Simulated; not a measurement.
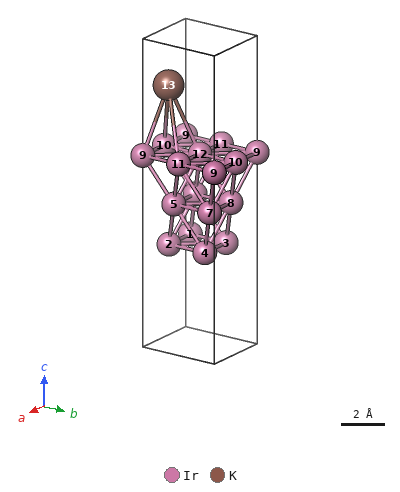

Figure 1. The starting structure (ball-and-stick view of the cell of the calculation, with the vacuum cut short, seen slightly off an axis; atoms are numbered from 1 in the order of the input). An atom can appear more than once, as a periodic image.

## KIr12: geometry relaxation (part 1 of 2)

System: KIr12 (slab, 13 atoms in the cell).
Method: DFT PBEsol, scalar-relativistic, plane waves, PAW, no spin polarisation.

The input holds or restrains some coordinates. It belongs to a series of runs on one base structure; here: end point A relaxed. Figures and captions count atoms from 1; the log counts them from 0 in places.

### Input
```yaml
crystal:
  lattice:
    - [5.43058, 0.0, 0.0]
    - [2.71529, 4.70302, 0.0]
    - [0.0, 0.0, 15.43405]
  atoms:
    - { symbol: Ir, position: [0.1666667, 0.1666667, 0.0647918] }
    - { symbol: Ir, position: [0.6666667, 0.1666667, 0.0647918] }
    - { symbol: Ir, position: [0.1666667, 0.6666667, 0.0647918] }
    - { symbol: Ir, position: [0.6666667, 0.6666667, 0.0647918] }
    - { symbol: Ir, position: [-0.1666667, 0.3333333, 0.2084369] }
    - { symbol: Ir, position: [0.3333333, 0.3333333, 0.2084369] }
    - { symbol: Ir, position: [-0.1666667, 0.8333333, 0.2084369] }
    - { symbol: Ir, position: [0.3333333, 0.8333333, 0.2084369] }
    - { symbol: Ir, position: [0.0, 0.0, 0.3520819] }
    - { symbol: Ir, position: [0.5, 0.0, 0.3520819] }
    - { symbol: Ir, position: [0.0, 0.5, 0.3520819] }
    - { symbol: Ir, position: [0.5, 0.5, 0.3520819] }
    - { symbol: K, position: [0.7662851, 0.2198116, 0.5671907] }
basis:
  ecutwfc: 420.0
kpoints:
  mp_grid: { grid: [4, 4, 1] }
hamiltonian:
  xc: pbesol
scf:
  occupations: { method: gaussian, width: 0.1 }
  lower_state_search: "off"
relax:
  f_tol: 0.03
  max_steps: 60
  adjacent_minimum: "off"
  constraints: [{ sites: [0, 1, 2, 3] }]
```

Hardware: 4 threads of Intel Xeon (Granite Rapids), 16 GiB of memory available, shared host.

Command:
```bash
dft run input.yaml --threads 4 --pin off --max-ram 10240MiB --backend cpu --events-out ev --progress --plain --runs-dir out
```

### Output
```
Engine: dft, x86_64-unknown-linux-gnu
Pseudopotentials: kind: paw
Pseudopotential: Ir, paw, valence charge 17, recommended cutoff 420 eV (normal), Ir.paw
Pseudopotential: K, paw, valence charge 9, recommended cutoff 420 eV (normal), K.paw
Functional definition: PBEsol
  exchange = pbesol_x
  correlation = pbesol_c
Crystal: 13 atoms, lattice volume = 394.188 Å³
Basis set: ecut = 420 eV, 7677 PW (Γ), exchange–correlation on 80×80×216 points (8 copies of the dense FFT grid, shifted against one another)
Bands: 128, of which v1, the nominal top of the filled ones, is band 107 counted from 1 (106 counted from 0)
Symmetry: 1 space group operations
Space group: P1 (ITA 1), of the structure as read, at distance tolerance 7.3e-5 Å
k-points: 10 of 16 (time reversal used)
Non-local potential: Ir, projectors of the file, l = 0: 3, l = 1: 2, l = 2: 2, l = 3: 1
Non-local potential: K, projectors of the file, l = 0: 3, l = 1: 2, l = 2: 2
PAW form: soft (Blöchl's): semilocal exchange-correlation on the pseudo side does not see the compensation charge
PAW frozen core: Ir, regenerated for the run's functional, and the local potential with it (the file was generated under x = pbe(κ = 0.804, μ = 0.2195149727645171), c = pbe(β = 0.06672455060314922))
PAW frozen core: K, regenerated for the run's functional, and the local potential with it (the file was generated under x = pbe(κ = 0.804, μ = 0.2195149727645171), c = pbe(β = 0.06672455060314922))
PAW one-centre angular grid: Ir, 590 points (default); XC on 64 Gauss nodes
PAW one-centre angular grid: K, 110 points (default); XC on 64 Gauss nodes
Initial density: superposition of atomic densities (neutral atoms: chi_scale 0, normalization atom), corrected by the library's trained network
Initial wavefunctions: pseudopotential atomic-orbital guess
Functional: x = pbesol(κ = 0.804, μ = 0.12345679012345678), c = pbesol(β = 0.046)
SCF iter   1: F=—  HF=-143098.595803 eV  |F-HF|=—  |Δ(HF+E_count)|=         —  Δρ=3.72e-2  dr2=7.31e1  ethr=1.77e-3  ⟨swp⟩=7.2  Hψ=4977  notcnv=0  defer=10
preconditioner: auto → LDOS  [metal: Δε(μ)=0.055 eV  Ē_g=6.299 eV  σ=0.100 eV  W_gap=0.30  n_scr=108 (ndim 8)  ℏωp=20.1 eV  f_vac=0.428  D(μ)=16.77/eV (n_scr^D=138)  β→1.0]
SCF iter   2: F=—  HF=-143097.646936 eV  |F-HF|=—  |Δ(HF+E_count)|=   9.49e-1  Δρ=2.21e-2  dr2=1.01e1  ethr=1.77e-3  ⟨swp⟩=2.8  Hψ=2146  notcnv=0  defer=101
SCF iter   3: F=—  HF=-143096.986650 eV  |F-HF|=—  |Δ(HF+E_count)|=   6.60e-1  Δρ=6.82e-3  dr2=3.52e-1  ethr=1.77e-3  ⟨swp⟩=2.0  Hψ=1488  notcnv=0  defer=95
SCF iter   4: F=—  HF=-143096.973289 eV  |F-HF|=—  |Δ(HF+E_count)|=   1.34e-2  Δρ=1.03e-3  dr2=7.44e-3  ethr=1.65e-4  ⟨swp⟩=2.3  Hψ=1826  notcnv=0  defer=101
SCF iter   5: F=—  HF=-143096.974688 eV  |F-HF|=—  |Δ(HF+E_count)|=   1.40e-3  Δρ=3.65e-4  dr2=1.95e-3  ethr=3.49e-6  ⟨swp⟩=2.3  Hψ=1961  notcnv=0  defer=93
SCF iter   6: F=—  HF=-143096.975382 eV  |F-HF|=—  |Δ(HF+E_count)|=   6.94e-4  Δρ=2.00e-4  dr2=1.02e-3  ethr=9.13e-7  ⟨swp⟩=2.4  Hψ=1867  notcnv=0  defer=93
SCF iter   7: F=—  HF=-143096.975427 eV  |F-HF|=—  |Δ(HF+E_count)|=   4.43e-5  Δρ=1.23e-4  dr2=6.96e-4  ethr=4.80e-7  ⟨swp⟩=2.1  Hψ=1751  notcnv=0  defer=93
SCF iter   8: F=—  HF=-143096.975425 eV  |F-HF|=—  |Δ(HF+E_count)|=   2.08e-6  Δρ=6.84e-5  dr2=3.24e-4  ethr=3.27e-7  ⟨swp⟩=2.1  Hψ=1734  notcnv=0  defer=93
SCF iter   9: F=—  HF=-143096.975412 eV  |F-HF|=—  |Δ(HF+E_count)|=   1.23e-5  Δρ=3.68e-5  dr2=8.84e-5  ethr=1.52e-7  ⟨swp⟩=2.1  Hψ=1768  notcnv=0  defer=93
SCF iter  10: F=-143096.975393 eV  HF=-143096.975408 eV  |F-HF|=1.48e-5  |Δ(HF+E_count)|=   4.77e-6  Δρ=1.60e-5  dr2=1.83e-5  ethr=1.06e-8  ⟨swp⟩=3.7  Hψ=4237  notcnv=0
SCF 1 converged in 10 iterations: F = -143096.975393 eV  dr2 = 1.83e-5
  greatest PAW one-centre occupation: 1.000 electrons in one spin orbital (limit 2), on the Ir atom at site 4 (counted from 0), in its partial waves of l = 0
relax step   1: F+E_penalty+E_count = -143096.97539281 eV  Δ(F+E_penalty+E_count) = +0.000e0 eV  max|allowed force component| = 8.766e-1 eV/Å  Δτ_max = 0.0000 Å  (10 SCF iters, dr2 threshold 2.25e-5 eV, accepted)
Initial density: handed on by an earlier stage of this run
Initial wavefunctions: those handed on with the density
iter 1 solved again at ethr=6.33e-4 eV; its pass at ethr=3.10e-3 eV (dr2=1.35e0 eV) is discarded
SCF iter   1: F=—  HF=-143097.243452 eV  |F-HF|=—  |Δ(HF+E_count)|=         —  Δρ=8.82e-3  dr2=1.27e0  ethr=6.33e-4  ⟨swp⟩=1.3  Hψ=4492  notcnv=0  defer=92
preconditioner: auto → LDOS  [metal: Δε(μ)=0.102 eV  Ē_g=6.308 eV  σ=0.100 eV  W_gap=0.43  n_scr=108 (ndim 8)  ℏωp=20.1 eV  f_vac=0.430  D(μ)=20.41/eV (n_scr^D=188)  β→1.0]
SCF iter   2: F=—  HF=-143097.210586 eV  |F-HF|=—  |Δ(HF+E_count)|=   3.29e-2  Δρ=3.32e-3  dr2=1.16e-1  ethr=5.98e-4  ⟨swp⟩=3.0  Hψ=1864  notcnv=0  defer=92
SCF iter   3: F=—  HF=-143097.215834 eV  |F-HF|=—  |Δ(HF+E_count)|=   5.25e-3  Δρ=2.67e-3  dr2=9.49e-2  ethr=5.46e-5  ⟨swp⟩=2.0  Hψ=2227  notcnv=0  defer=92
SCF iter   4: F=—  HF=-143097.196821 eV  |F-HF|=—  |Δ(HF+E_count)|=   1.90e-2  Δρ=8.01e-4  dr2=7.83e-3  ethr=4.46e-5  ⟨swp⟩=2.0  Hψ=1848  notcnv=0  defer=92
SCF iter   5: F=—  HF=-143097.197166 eV  |F-HF|=—  |Δ(HF+E_count)|=   3.44e-4  Δρ=4.53e-4  dr2=2.74e-3  ethr=3.68e-6  ⟨swp⟩=2.5  Hψ=1947  notcnv=0  defer=90
SCF iter   6: F=—  HF=-143097.197068 eV  |F-HF|=—  |Δ(HF+E_count)|=   9.78e-5  Δρ=1.82e-4  dr2=6.74e-4  ethr=1.29e-6  ⟨swp⟩=1.4  Hψ=1228  notcnv=0  defer=90
SCF iter   7: F=-143097.197033 eV  HF=-143097.197047 eV  |F-HF|=1.33e-5  |Δ(HF+E_count)|=   2.09e-5  Δρ=4.29e-5  dr2=1.62e-5  ethr=2.25e-8  ⟨swp⟩=4.0  Hψ=5082  notcnv=0
SCF 2 converged in 7 iterations: F = -143097.197033 eV  dr2 = 1.62e-5
relax step   2: F+E_penalty+E_count = -143097.19703348 eV  Δ(F+E_penalty+E_count) = -2.216e-1 eV  max|allowed force component| = 7.954e-1 eV/Å  Δτ_max = 0.1949 Å  (7 SCF iters, dr2 threshold 4.80e-5 eV, accepted)
SCF iter   1: F=—  HF=-143097.345479 eV  |F-HF|=—  |Δ(HF+E_count)|=         —  Δρ=3.97e-3  dr2=4.28e-1  ethr=2.31e-3  ⟨swp⟩=5.0  Hψ=2499  notcnv=0  defer=91
preconditioner: auto → LDOS  [metal: Δε(μ)=0.028 eV  Ē_g=6.312 eV  σ=0.100 eV  W_gap=0.16  n_scr=108 (ndim 8)  ℏωp=20.1 eV  f_vac=0.431  D(μ)=20.38/eV (n_scr^D=188)  β→1.0]
SCF iter   2: F=—  HF=-143097.342841 eV  |F-HF|=—  |Δ(HF+E_count)|=   2.64e-3  Δρ=1.95e-3  dr2=6.28e-2  ethr=2.01e-4  ⟨swp⟩=2.4  Hψ=2170  notcnv=0  defer=95
SCF iter   3: F=—  HF=-143097.341175 eV  |F-HF|=—  |Δ(HF+E_count)|=   1.67e-3  Δρ=1.21e-3  dr2=1.81e-2  ethr=2.95e-5  ⟨swp⟩=2.0  Hψ=1833  notcnv=0  defer=95
SCF iter   4: F=—  HF=-143097.338544 eV  |F-HF|=—  |Δ(HF+E_count)|=   2.63e-3  Δρ=3.37e-4  dr2=1.30e-3  ethr=8.49e-6  ⟨swp⟩=2.0  Hψ=1861  notcnv=0  defer=95
SCF iter   5: F=—  HF=-143097.338437 eV  |F-HF|=—  |Δ(HF+E_count)|=   1.07e-4  Δρ=1.72e-4  dr2=2.94e-4  ethr=6.12e-7  ⟨swp⟩=2.1  Hψ=1762  notcnv=0  defer=95
SCF iter   6: F=—  HF=-143097.338434 eV  |F-HF|=—  |Δ(HF+E_count)|=   2.81e-6  Δρ=8.19e-5  dr2=1.19e-4  ethr=1.38e-7  ⟨swp⟩=2.3  Hψ=1588  notcnv=0  defer=95
SCF iter   7: F=-143097.338414 eV  HF=-143097.338427 eV  |F-HF|=1.30e-5  |Δ(HF+E_count)|=   7.19e-6  Δρ=2.98e-5  dr2=1.29e-5  ethr=1.86e-8  ⟨swp⟩=3.5  Hψ=4221  notcnv=0
SCF 3 converged in 7 iterations: F = -143097.338414 eV  dr2 = 1.29e-5
relax step   3: F+E_penalty+E_count = -143097.33841390 eV  Δ(F+E_penalty+E_count) = -1.414e-1 eV  max|allowed force component| = 5.180e-1 eV/Å  Δτ_max = 0.1956 Å  (7 SCF iters, dr2 threshold 3.95e-5 eV, accepted)
SCF iter   1: F=—  HF=-143097.398944 eV  |F-HF|=—  |Δ(HF+E_count)|=         —  Δρ=3.32e-3  dr2=2.32e-1  ethr=2.17e-3  ⟨swp⟩=4.9  Hψ=2527  notcnv=0  defer=96
preconditioner: auto → LDOS  [metal: Δε(μ)=0.026 eV  Ē_g=6.362 eV  σ=0.100 eV  W_gap=0.15  n_scr=108 (ndim 8)  ℏωp=20.1 eV  f_vac=0.434  D(μ)=20.19/eV (n_scr^D=188)  β→1.0]
SCF iter   2: F=—  HF=-143097.399570 eV  |F-HF|=—  |Δ(HF+E_count)|=   6.25e-4  Δρ=1.58e-3  dr2=3.55e-2  ethr=1.09e-4  ⟨swp⟩=2.1  Hψ=2171  notcnv=0  defer=95
SCF iter   3: F=—  HF=-143097.400983 eV  |F-HF|=—  |Δ(HF+E_count)|=   1.41e-3  Δρ=1.22e-3  dr2=1.51e-2  ethr=1.67e-5  ⟨swp⟩=2.1  Hψ=1834  notcnv=0  defer=95
SCF iter   4: F=—  HF=-143097.397511 eV  |F-HF|=—  |Δ(HF+E_count)|=   3.47e-3  Δρ=2.73e-4  dr2=1.03e-3  ethr=7.07e-6  ⟨swp⟩=2.3  Hψ=1850  notcnv=0  defer=95
SCF iter   5: F=—  HF=-143097.397375 eV  |F-HF|=—  |Δ(HF+E_count)|=   1.36e-4  Δρ=1.15e-4  dr2=1.15e-4  ethr=4.84e-7  ⟨swp⟩=2.1  Hψ=1763  notcnv=0  defer=95
SCF iter   6: F=-143097.397320 eV  HF=-143097.397369 eV  |F-HF|=4.91e-5  |Δ(HF+E_count)|=   6.18e-6  Δρ=5.74e-5  dr2=5.07e-5  ethr=4.69e-8  ⟨swp⟩=3.0  Hψ=4673  notcnv=0
SCF 4 converged in 6 iterations: F = -143097.397320 eV  dr2 = 5.07e-5
  greatest PAW one-centre occupation: 1.000 electrons in one spin orbital (limit 2), on the Ir atom at site 7 (counted from 0), in its partial waves of l = 0
relax step   4: F+E_penalty+E_count = -143097.39731958 eV  Δ(F+E_penalty+E_count) = -5.891e-2 eV  max|allowed force component| = 1.793e-1 eV/Å  Δτ_max = 0.2000 Å  (6 SCF iters, dr2 threshold 1.00e-4 eV, accepted)
SCF iter   1: F=—  HF=-143097.404310 eV  |F-HF|=—  |Δ(HF+E_count)|=         —  Δρ=1.43e-3  dr2=2.97e-2  ethr=4.13e-4  ⟨swp⟩=4.2  Hψ=2554  notcnv=0  defer=96
preconditioner: auto → LDOS  [metal: Δε(μ)=0.023 eV  Ē_g=6.358 eV  σ=0.100 eV  W_gap=0.13  n_scr=108 (ndim 8)  ℏωp=20.1 eV  f_vac=0.436  D(μ)=20.37/eV (n_scr^D=188)  β→1.0]
SCF iter   2: F=—  HF=-143097.404517 eV  |F-HF|=—  |Δ(HF+E_count)|=   2.07e-4  Δρ=6.20e-4  dr2=5.73e-3  ethr=1.40e-5  ⟨swp⟩=2.1  Hψ=2159  notcnv=0  defer=94
SCF iter   3: F=—  HF=-143097.404653 eV  |F-HF|=—  |Δ(HF+E_count)|=   1.36e-4  Δρ=4.78e-4  dr2=2.26e-3  ethr=2.69e-6  ⟨swp⟩=2.0  Hψ=1767  notcnv=0  defer=94
SCF iter   4: F=—  HF=-143097.405052 eV  |F-HF|=—  |Δ(HF+E_count)|=   4.00e-4  Δρ=1.33e-4  dr2=1.67e-4  ethr=1.06e-6  ⟨swp⟩=2.0  Hψ=1769  notcnv=0  defer=94
SCF iter   5: F=—  HF=-143097.405018 eV  |F-HF|=—  |Δ(HF+E_count)|=   3.45e-5  Δρ=5.45e-5  dr2=2.96e-5  ethr=7.85e-8  ⟨swp⟩=3.1  Hψ=2233  notcnv=0  defer=94
SCF iter   6: F=—  HF=-143097.405017 eV  |F-HF|=—  |Δ(HF+E_count)|=   1.17e-6  Δρ=2.87e-5  dr2=1.17e-5  ethr=1.39e-8  ⟨swp⟩=2.2  Hψ=1607  notcnv=0  defer=94
SCF iter   7: F=-143097.405015 eV  HF=-143097.405016 eV  |F-HF|=1.23e-6  |Δ(HF+E_count)|=   6.83e-7  Δρ=9.57e-6  dr2=1.27e-6  ethr=1.81e-9  ⟨swp⟩=3.5  Hψ=4222  notcnv=0
SCF 5 converged in 7 iterations: F = -143097.405015 eV  dr2 = 1.27e-6
relax step   5: F+E_penalty+E_count = -143097.40501493 eV  Δ(F+E_penalty+E_count) = -7.695e-3 eV  max|allowed force component| = 4.625e-2 eV/Å  Δτ_max = 0.1248 Å  (7 SCF iters, dr2 threshold 3.85e-6 eV, accepted)
SCF iter   1: F=—  HF=-143097.406122 eV  |F-HF|=—  |Δ(HF+E_count)|=         —  Δρ=1.47e-3  dr2=1.18e-2  ethr=3.54e-4  ⟨swp⟩=5.0  Hψ=2990  notcnv=0  defer=95
preconditioner: auto → LDOS  [metal: Δε(μ)=0.018 eV  Ē_g=6.363 eV  σ=0.100 eV  W_gap=0.10  n_scr=108 (ndim 8)  ℏωp=20.1 eV  f_vac=0.436  D(μ)=20.52/eV (n_scr^D=188)  β→1.0]
SCF iter   2: F=—  HF=-143097.408816 eV  |F-HF|=—  |Δ(HF+E_count)|=   2.69e-3  Δρ=8.53e-4  dr2=8.32e-3  ethr=5.54e-6  ⟨swp⟩=2.1  Hψ=2244  notcnv=0  defer=94
SCF iter   3: F=—  HF=-143097.408145 eV  |F-HF|=—  |Δ(HF+E_count)|=   6.72e-4  Δρ=3.35e-4  dr2=2.40e-3  ethr=3.91e-6  ⟨swp⟩=2.0  Hψ=1751  notcnv=0  defer=94
SCF iter   4: F=—  HF=-143097.408125 eV  |F-HF|=—  |Δ(HF+E_count)|=   1.98e-5  Δρ=2.16e-4  dr2=5.84e-4  ethr=1.13e-6  ⟨swp⟩=2.0  Hψ=1756  notcnv=0  defer=94
SCF iter   5: F=—  HF=-143097.408033 eV  |F-HF|=—  |Δ(HF+E_count)|=   9.16e-5  Δρ=7.70e-5  dr2=6.82e-5  ethr=2.74e-7  ⟨swp⟩=2.0  Hψ=1796  notcnv=0  defer=94
SCF iter   6: F=—  HF=-143097.408937 eV  |F-HF|=—  |Δ(HF+E_count)|=   9.04e-4  Δρ=3.06e-5  dr2=1.22e-5  ethr=3.20e-8  ⟨swp⟩=3.0  Hψ=2151  notcnv=0  defer=94
SCF iter   7: F=—  HF=-143097.408936 eV  |F-HF|=—  |Δ(HF+E_count)|=   3.22e-7  Δρ=1.55e-5  dr2=2.87e-6  ethr=5.73e-9  ⟨swp⟩=2.1  Hψ=1665  notcnv=0  defer=94
SCF iter   8: F=—  HF=-143097.408936 eV  |F-HF|=—  |Δ(HF+E_count)|=   2.76e-7  Δρ=5.24e-6  dr2=2.50e-7  ethr=1.35e-9  ⟨swp⟩=2.0  Hψ=1662  notcnv=0  defer=94
SCF iter   9: F=-143097.408936 eV  HF=-143097.408936 eV  |F-HF|=2.92e-8  |Δ(HF+E_count)|=   1.82e-8  Δρ=1.76e-6  dr2=3.21e-8  ethr=4.69e-11  ⟨swp⟩=4.8  Hψ=4225  notcnv=0
SCF 6 converged in 9 iterations: F = -143097.408936 eV  dr2 = 3.21e-8
relax step   6: F+E_penalty+E_count = -143097.40893608 eV  Δ(F+E_penalty+E_count) = -3.921e-3 eV  max|allowed force component| = 1.700e-2 eV/Å  Δτ_max = 0.2000 Å  (9 SCF iters, accepted)
SCF iter   1: F=—  HF=-143097.409278 eV  |F-HF|=—  |Δ(HF+E_count)|=         —  Δρ=8.98e-4  dr2=5.38e-3  ethr=2.12e-5  ⟨swp⟩=5.6  Hψ=3327  notcnv=0  defer=94
preconditioner: auto → LDOS  [metal: Δε(μ)=0.014 eV  Ē_g=6.361 eV  σ=0.100 eV  W_gap=0.08  n_scr=108 (ndim 8)  ℏωp=20.1 eV  f_vac=0.437  D(μ)=20.50/eV (n_scr^D=188)  β→1.0]
SCF iter   2: F=—  HF=-143097.410229 eV  |F-HF|=—  |Δ(HF+E_count)|=   9.51e-4  Δρ=4.32e-4  dr2=1.79e-3  ethr=2.52e-6  ⟨swp⟩=2.1  Hψ=2131  notcnv=0  defer=94
SCF iter   3: F=—  HF=-143097.410177 eV  |F-HF|=—  |Δ(HF+E_count)|=   5.24e-5  Δρ=2.57e-4  dr2=6.11e-4  ethr=8.40e-7  ⟨swp⟩=2.0  Hψ=1829  notcnv=0  defer=94
SCF iter   4: F=—  HF=-143097.410061 eV  |F-HF|=—  |Δ(HF+E_count)|=   1.15e-4  Δρ=8.88e-5  dr2=8.37e-5  ethr=2.87e-7  ⟨swp⟩=2.3  Hψ=2014  notcnv=0  defer=94
SCF iter   5: F=—  HF=-143097.410959 eV  |F-HF|=—  |Δ(HF+E_count)|=   8.98e-4  Δρ=3.20e-5  dr2=8.25e-6  ethr=3.93e-8  ⟨swp⟩=2.8  Hψ=2060  notcnv=0  defer=94
SCF iter   6: F=—  HF=-143097.410958 eV  |F-HF|=—  |Δ(HF+E_count)|=   6.42e-7  Δρ=1.58e-5  dr2=2.31e-6  ethr=3.87e-9  ⟨swp⟩=2.0  Hψ=1766  notcnv=0  defer=94
SCF iter   7: F=—  HF=-143097.410958 eV  |F-HF|=—  |Δ(HF+E_count)|=   1.33e-7  Δρ=7.61e-6  dr2=7.09e-7  ethr=1.08e-9  ⟨swp⟩=2.1  Hψ=1739  notcnv=0  defer=94
SCF iter   8: F=-143097.410958 eV  HF=-143097.410958 eV  |F-HF|=6.56e-8  |Δ(HF+E_count)|=   6.55e-8  Δρ=2.41e-6  dr2=7.21e-8  ethr=4.69e-11  ⟨swp⟩=3.9  Hψ=4746  notcnv=0
SCF 7 converged in 8 iterations: F = -143097.410958 eV  dr2 = 7.21e-8
relax step   7: F+E_penalty+E_count = -143097.41095819 eV  Δ(F+E_penalty+E_count) = -2.022e-3 eV  max|allowed force component| = 5.400e-2 eV/Å  Δτ_max = 0.1236 Å  (8 SCF iters, accepted)
SCF iter   1: F=—  HF=-143097.413436 eV  |F-HF|=—  |Δ(HF+E_count)|=         —  Δρ=1.59e-3  dr2=1.58e-2  ethr=4.84e-5  ⟨swp⟩=6.6  Hψ=3496  notcnv=0  defer=95
preconditioner: auto → LDOS  [metal: Δε(μ)=0.018 eV  Ē_g=6.361 eV  σ=0.100 eV  W_gap=0.10  n_scr=108 (ndim 8)  ℏωp=20.1 eV  f_vac=0.437  D(μ)=20.64/eV (n_scr^D=188)  β→1.0]
SCF iter   2: F=—  HF=-143097.414386 eV  |F-HF|=—  |Δ(HF+E_count)|=   9.50e-4  Δρ=6.99e-4  dr2=2.70e-3  ethr=7.44e-6  ⟨swp⟩=2.1  Hψ=2114  notcnv=0  defer=94
SCF iter   3: F=—  HF=-143097.414181 eV  |F-HF|=—  |Δ(HF+E_count)|=   2.05e-4  Δρ=3.75e-4  dr2=1.07e-3  ethr=1.27e-6  ⟨swp⟩=2.0  Hψ=1870  notcnv=0  defer=94
SCF iter   4: F=—  HF=-143097.413954 eV  |F-HF|=—  |Δ(HF+E_count)|=   2.26e-4  Δρ=1.67e-4  dr2=1.46e-4  ethr=5.05e-7  ⟨swp⟩=2.0  Hψ=1739  notcnv=0  defer=94
SCF iter   5: F=—  HF=-143097.413920 eV  |F-HF|=—  |Δ(HF+E_count)|=   3.39e-5  Δρ=6.32e-5  dr2=3.70e-5  ethr=6.87e-8  ⟨swp⟩=2.0  Hψ=1763  notcnv=0  defer=94
SCF iter   6: F=—  HF=-143097.414849 eV  |F-HF|=—  |Δ(HF+E_count)|=   9.28e-4  Δρ=1.83e-5  dr2=3.29e-6  ethr=1.74e-8  ⟨swp⟩=2.0  Hψ=1723  notcnv=0  defer=94
SCF iter   7: F=—  HF=-143097.414848 eV  |F-HF|=—  |Δ(HF+E_count)|=   4.61e-7  Δρ=9.09e-6  dr2=7.82e-7  ethr=1.54e-9  ⟨swp⟩=2.0  Hψ=1763  notcnv=0  defer=94
SCF iter   8: F=—  HF=-143097.414848 eV  |F-HF|=—  |Δ(HF+E_count)|=   9.05e-9  Δρ=4.08e-6  dr2=1.62e-7  ethr=3.67e-10  ⟨swp⟩=2.1  Hψ=1767  notcnv=0  defer=94
SCF iter   9: F=-143097.414848 eV  HF=-143097.414848 eV  |F-HF|=1.66e-8  |Δ(HF+E_count)|=   1.82e-8  Δρ=1.75e-6  dr2=1.83e-8  ethr=4.69e-11  ⟨swp⟩=5.0  Hψ=4409  notcnv=0
SCF 8 converged in 9 iterations: F = -143097.414848 eV  dr2 = 1.83e-8
relax step   8: F+E_penalty+E_count = -143097.41484822 eV  Δ(F+E_penalty+E_count) = -3.890e-3 eV  max|allowed force component| = 1.385e-2 eV/Å  Δτ_max = 0.1708 Å  (9 SCF iters, accepted)
```

The PBEsol relaxation behind this (13 atoms in its input) took 39 s of wall time on 4 threads of Intel Xeon 6975P-C (Granite Rapids). The machine was shared, so the time is rough. The program was a development build.
